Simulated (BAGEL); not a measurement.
# GaCNCl2 (SMILES N#[C][Ga]([Cl])[Cl]) at HF/3-21G (density fitting with cc-pvqz-jkfit)

What is the energy change on altering one bond length of GaCNCl2 at HF/3-21G (density fitting with cc-pvqz-jkfit)? 

The calculation is run with BAGEL 1.2.2.

6 further runs of the same task are left out: 6 that didn't finish.

### 1 The structure to begin with

The species is GaCNCl2 (5 atoms), meant as a singlet with charge 0. As SMILES, `N#[C][Ga]([Cl])[Cl]`. The shape is that of a PBE0-D4/def2-TZVP optimisation.

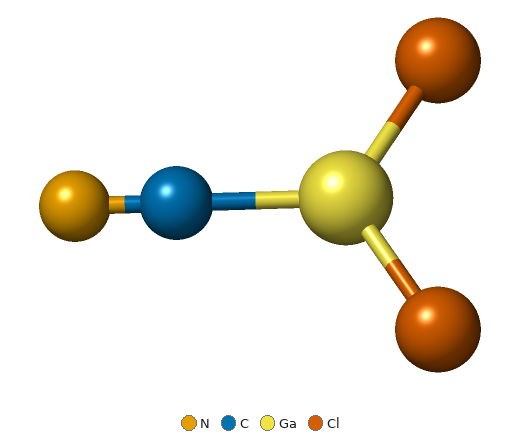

The structure, seen from a chosen angle (nitrogen amber, carbon blue, gallium yellow, chlorine orange).

### 2 A single-point energy at HF/3-21G (density fitting with cc-pvqz-jkfit)

The input, job.json:

```json
{ "bagel": [

{
  "title": "molecule",
  "basis": "3-21g",
  "df_basis": "cc-pvqz-jkfit",
  "angstrom": true,
  "geometry": [
    { "atom": "N", "xyz": [    0.909600,   -1.318100,    1.914000 ] },
    { "atom": "C", "xyz": [    0.493500,   -0.715000,    1.025200 ] },
    { "atom": "Ga", "xyz": [   -0.199400,    0.288700,   -0.455700 ] },
    { "atom": "Cl", "xyz": [   -1.735500,   -0.526200,   -1.643200 ] },
    { "atom": "Cl", "xyz": [    0.581700,    2.197000,   -0.881800 ] }
  ]
},
{
  "title": "hf"
},
{
  "title": "print",
  "file": "orbitals.molden",
  "orbitals": true
}

]}
```

Started as:

```console
$ BAGEL_NUM_THREADS=1 BAGEL job.json > job.out
```

Log:

```text
* using 1 threads per process

  ===============================================================
  ===============================================================

  *** Geometry ***

  { "atom" : "N", "xyz" : [      1.718895,     -2.490848,      3.616936 ] },
  { "atom" : "C", "xyz" : [      0.932580,     -1.351154,      1.937347 ] },
  { "atom" : "Ga", "xyz" : [     -0.376811,      0.545564,     -0.861148 ] },
  { "atom" : "Cl", "xyz" : [     -3.279620,     -0.994374,     -3.105198 ] },
  { "atom" : "Cl", "xyz" : [      1.099254,      4.151728,     -1.666360 ] },

  Number of auxiliary basis functions:      726

  Since a DF basis is specified, we compute 2- and 3-index integrals:
    o Being stored without compression. Storage requirement is 0.025 GB

  Number of basis functions:       66
  Number of electrons      :       78

    * METHOD: MOLECULE                             0.67

  *** RHF ***

  === Nuclear Repulsion ===
   473.6927434132

      * DIIS with orbital gradients will be used.

  === RHF iteration (3-21g) ===
      0      -2920.23574494          0.01713228           0.16
      1      -2920.30062172          0.01580368           0.14
      2      -2920.37607364          0.00157652           0.14
      3      -2920.37785922          0.00051210           0.16
      4      -2920.37809791          0.00010099           0.20
      5      -2920.37810892          0.00003819           0.17
      6      -2920.37811049          0.00001864           0.17
      7      -2920.37811095          0.00000983           0.15
      8      -2920.37811113          0.00000340           0.15
      9      -2920.37811115          0.00000081           0.15
     10      -2920.37811115          0.00000036           0.16
     11      -2920.37811115          0.00000016           0.15
     12      -2920.37811115          0.00000004           0.18
     13      -2920.37811115          0.00000002           0.20
     14      -2920.37811115          0.00000001           0.15
    * SCF iteration converged.

    * Permanent dipole moment:
           (    0.096132,    -0.139720,     0.205385) a.u.

    * METHOD: HF                                   2.79

    * METHOD: PRINT                                0.01

  ===============================================================
```

Run time: 3.9 s. Hardware: 1 thread of Intel Xeon Platinum 8488C (Sapphire Rapids), shared host; peak memory 0.16 GiB.

### 3 The distorted shape

The input, job.json:

```json
{ "bagel" : [

{
  "title" : "molecule",
  "basis" : "3-21g",
  "df_basis" : "cc-pvqz-jkfit",
  "angstrom" : true,
  "geometry" : [
    { "atom" : "N", "xyz" : [       1.117458,      -1.619193,       2.358245 ] },
    { "atom" : "C", "xyz" : [       0.701358,      -1.016093,       1.469445 ] },
    { "atom" : "Ga", "xyz" : [      -0.199400,       0.288700,      -0.455700 ] },
    { "atom" : "Cl", "xyz" : [      -1.735500,      -0.526200,      -1.643200 ] },
    { "atom" : "Cl", "xyz" : [       0.581700,       2.197000,      -0.881800 ] }
  ]
},

{ "title" : "hf" },

{ "title" : "print", "file" : "orbitals.molden", "orbitals" : true }

]}
```

Started as:

```console
$ BAGEL_NUM_THREADS=1 BAGEL job.json > job.out
```

Log:

```text
* using 1 threads per process

  ===============================================================
  ===============================================================

  *** Geometry ***

  { "atom" : "N", "xyz" : [      2.111690,     -3.059831,      4.456437 ] },
  { "atom" : "C", "xyz" : [      1.325375,     -1.920137,      2.776849 ] },
  { "atom" : "Ga", "xyz" : [     -0.376811,      0.545564,     -0.861148 ] },
  { "atom" : "Cl", "xyz" : [     -3.279620,     -0.994374,     -3.105198 ] },
  { "atom" : "Cl", "xyz" : [      1.099254,      4.151728,     -1.666360 ] },

  Number of auxiliary basis functions:      726

  Since a DF basis is specified, we compute 2- and 3-index integrals:
    o Being stored without compression. Storage requirement is 0.025 GB

  Number of basis functions:       66
  Number of electrons      :       78

    * METHOD: MOLECULE                             0.88

  *** RHF ***

  === Nuclear Repulsion ===
   449.0963210622

      * DIIS with orbital gradients will be used.

  === RHF iteration (3-21g) ===
      0      -2920.13910934          0.01903858           0.18
      1      -2920.20503387          0.01796914           0.18
      2      -2920.30477797          0.00197165           0.18
      3      -2920.30751333          0.00069867           0.17
      4      -2920.30796408          0.00010966           0.16
      5      -2920.30797908          0.00002746           0.15
      6      -2920.30797983          0.00000961           0.15
      7      -2920.30797992          0.00000312           0.17
      8      -2920.30797993          0.00000155           0.16
      9      -2920.30797994          0.00000084           0.15
     10      -2920.30797994          0.00000043           0.15
     11      -2920.30797994          0.00000010           0.20
     12      -2920.30797994          0.00000003           0.20
     13      -2920.30797994          0.00000001           0.20
     14      -2920.30797994          0.00000000           0.15
    * SCF iteration converged.

    * Permanent dipole moment:
           (    0.494652,    -0.717020,     1.057074) a.u.

    * METHOD: HF                                   2.86

    * METHOD: PRINT                                0.01

  ===============================================================
```

Run time: 4.2 s. Hardware: 1 thread of Intel Xeon Platinum 8488C (Sapphire Rapids), shared host; peak memory 0.16 GiB.

### 4 Results

Level: HF/3-21G (density fitting with cc-pvqz-jkfit).

| quantity | value |
| --- | --- |
| first shape: total energy | -2920.37811 Eh |
| first shape: dipole moment | 0.68 D |
| first shape: HOMO energy | -13.28 eV |
| first shape: LUMO energy | 0.22 eV |
| first shape: HOMO–LUMO gap | 13.49 eV |
| distorted shape: total energy | -2920.30798 Eh |
| distorted shape: dipole moment | 3.48 D |
| distorted shape: HOMO energy | -12.66 eV |
| distorted shape: LUMO energy | -0.28 eV |
| distorted shape: HOMO–LUMO gap | 12.38 eV |
| energy change with the C2–Ga3 bond stretched from 1.918 to 2.494 Å | 1.908 eV |

With the C2–Ga3 bond stretched from 1.918 to 2.494 Å the energy rises by 1.91 eV (184 kJ/mol). The first shape isn't relaxed at this level, so the change isn't measured from a minimum.
